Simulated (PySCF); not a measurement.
## NMR shielding calculation, with input and output: C$_{2}$H$_{9}$NSi

C$_{2}$H$_{9}$NSi, computed with GIAO HSE06/cc-pVTZ NMR shielding, non-relativistic, IEF-PCM chloroform (PySCF 2.14.0).

The geometry comes from this level: GFN2-xTB. It belongs to a series of runs on one base structure; here: solvent chloroform; HSE06/cc-pVTZ; grid level 3. Figures and captions count atoms from 1; the log counts them from 0 in places.

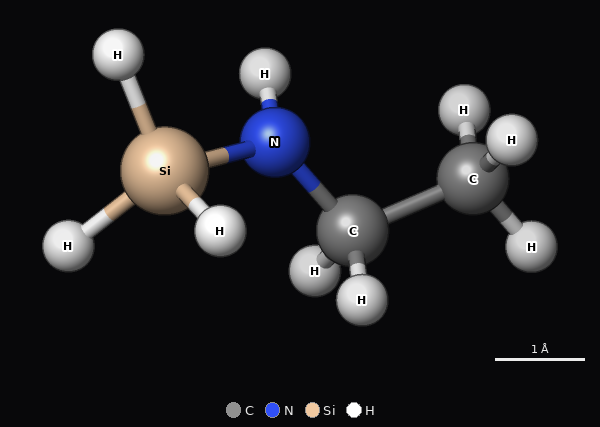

*The structure (ball-and-stick view, seen at a tilt).*

Bond lengths as drawn: C–C 1.53 Å, C–H 1.09 to 1.10 Å, C–N 1.44 Å, H–N 1.01 Å, H–Si 1.46 to 1.47 Å and N–Si 1.71 Å.

The input
```
{"job": {"kind": "nmr", "xc": "HSE06", "basis": "cc-pVTZ", "solvent": "chloroform", "pop": false, "grid": 3}, "charge": 0, "multiplicity": 1}
C      1.940016     0.050028     0.212444
C      0.542975    -0.559201     0.270348
N     -0.393869     0.212625    -0.510208
Si    -2.066901     0.346234    -0.158079
H      1.913216     1.076813     0.568540
H      2.628186    -0.520408     0.831128
H      2.310116     0.049079    -0.811097
H      0.587218    -1.603920    -0.074732
H      0.185776    -0.568129     1.302286
H     -0.097180     0.290076    -1.471544
H     -2.154527     0.826775     1.221750
H     -2.834686    -0.907177    -0.260129
H     -2.564728     1.307691    -1.138433
```

The first line tells a small driver script what to run in PySCF; the rest is the geometry in Å.

Machine: 1 CPU thread, shared host.

Launch command:
```bash
OMP_NUM_THREADS=1 python <driver script> task.json out
```

Log
```
coarse grid: 10440 points
cycle   1  E = -425.6293679407  dE =  1.180e-01  |g| = 4.461e-01  |ddm| = 6.726e+00
cycle   2  E = -425.5847127918  dE =  4.466e-02  |g| = 6.270e-01  |ddm| = 1.727e+00
cycle   3  E = -425.6752445892  dE = -9.053e-02  |g| = 7.242e-02  |ddm| = 1.014e+00
cycle   4  E = -425.6761980139  dE = -9.534e-04  |g| = 3.029e-02  |ddm| = 1.362e-01
cycle   5  E = -425.6764045636  dE = -2.065e-04  |g| = 4.758e-03  |ddm| = 5.057e-02
cycle   6  E = -425.6764094955  dE = -4.932e-06  |g| = 1.219e-03  |ddm| = 8.834e-03
final grid: 149592 points
cycle   7  E = -425.6790034904  dE = -6.603e-05  |g| = 7.944e-03  |ddm| = 9.412e-02
cycle   8  E = -425.6789927060  dE =  1.078e-05  |g| = 1.015e-02  |ddm| = 2.686e-02
cycle   9  E = -425.6790158908  dE = -2.318e-05  |g| = 1.277e-03  |ddm| = 1.606e-02
cycle  10  E = -425.6790161331  dE = -2.423e-07  |g| = 3.982e-04  |ddm| = 2.071e-03
cycle  11  E = -425.6790161909  dE = -5.780e-08  |g| = 5.277e-05  |ddm| = 6.292e-04
cycle  12  E = -425.6790161689  dE =  2.199e-08  |g| = 1.347e-05  |ddm| = 9.557e-05
cycle  13  E = -425.6790161690  dE = -4.945e-11  |g| = 2.813e-06  |ddm| = 3.090e-05
```

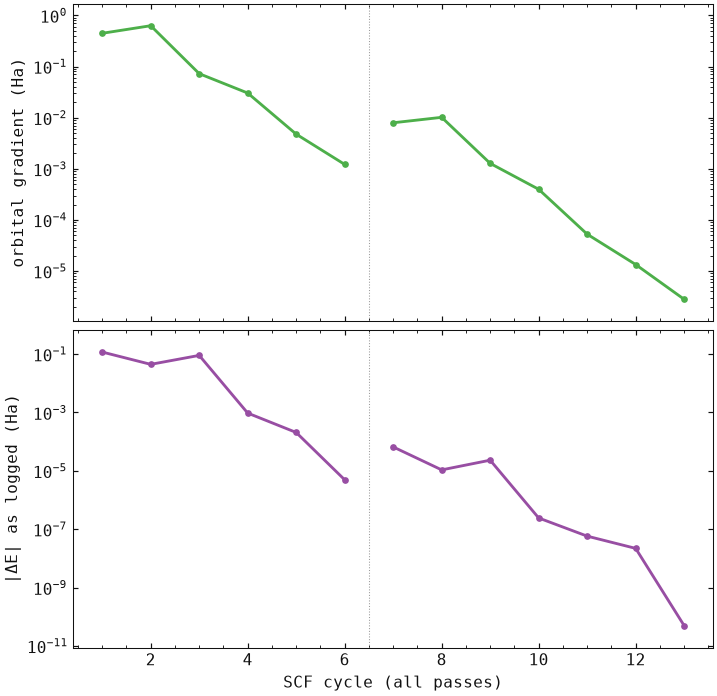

*Convergence of the self-consistent field: orbital gradient and size of the energy change against the SCF cycle. The dotted line marks the change from a coarse to the final integration grid.*

The first 6 cycles use a coarse grid, the final grid takes over at cycle 7, and the field converges after 13 cycles in all.

```
converged SCF energy = -425.6790161690

GIAO shielding tensors (ppm)
atom      isotropic    diamagn.    paramagn.     s11        s22        s33       span
  0 C      167.815     241.447     -73.632    149.820    163.574    190.052     40.232
  1 C      145.832     240.427     -94.594    126.345    139.536    171.615     45.270
  2 N      239.285     305.489     -66.204    208.635    233.464    275.755     67.120
  3 Si     404.002     887.977    -483.975    355.118    376.842    480.044    124.927
  4 H       30.661      29.615       1.046     27.419     28.926     35.638      8.219
  5 H       30.564      29.328       1.235     26.508     27.712     37.471     10.964
  6 H       30.756      29.902       0.854     27.339     29.058     35.872      8.534
  7 H       28.439      30.266      -1.827     22.978     28.102     34.238     11.260
  8 H       29.059      31.211      -2.152     24.452     29.429     33.295      8.842
  9 H       31.611      31.532       0.079     23.061     30.997     40.776     17.715
 10 H       27.113      30.728      -3.616     23.491     26.050     31.796      8.305
 11 H       26.841      29.735      -2.894     23.238     24.668     32.616      9.378
 12 H       27.084      29.777      -2.694     23.736     25.421     32.095      8.359
```

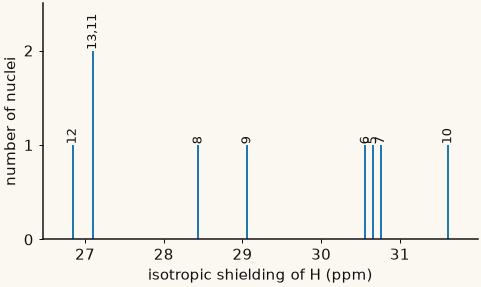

*Isotropic shieldings of the hydrogen nuclei in this fixed geometry, labelled by atom number; shielding grows to the right, so chemical shift grows to the left.*

The least shielded is H12 (26.8 ppm), the most shielded H10 (31.6 ppm).

Key numbers

```json
{"quantity": "outcome", "value": "converged"}
{"quantity": "total energy", "value": "−425.679016 hartree"}
{"quantity": "HOMO", "value": "−6.18 eV"}
{"quantity": "LUMO", "value": "0.32 eV"}
{"quantity": "dipole moment", "value": "1.29 D"}
{"quantity": "isotropic shielding, C", "value": "145.8 to 167.8 ppm"}
{"quantity": "isotropic shielding, N", "value": "239.3 ppm"}
{"quantity": "isotropic shielding, Si", "value": "404.0 ppm"}
{"quantity": "isotropic shielding, H", "value": "26.8 to 31.6 ppm"}
{"quantity": "wall time", "value": "45 s"}
{"quantity": "peak memory", "value": "1.1 GiB"}
```

Settings chosen away from the usual ones: solvent chloroform; HSE06/cc-pVTZ; grid level 3.

Hardware used: one thread of Arm Neoverse V1. The machine was shared with other jobs.
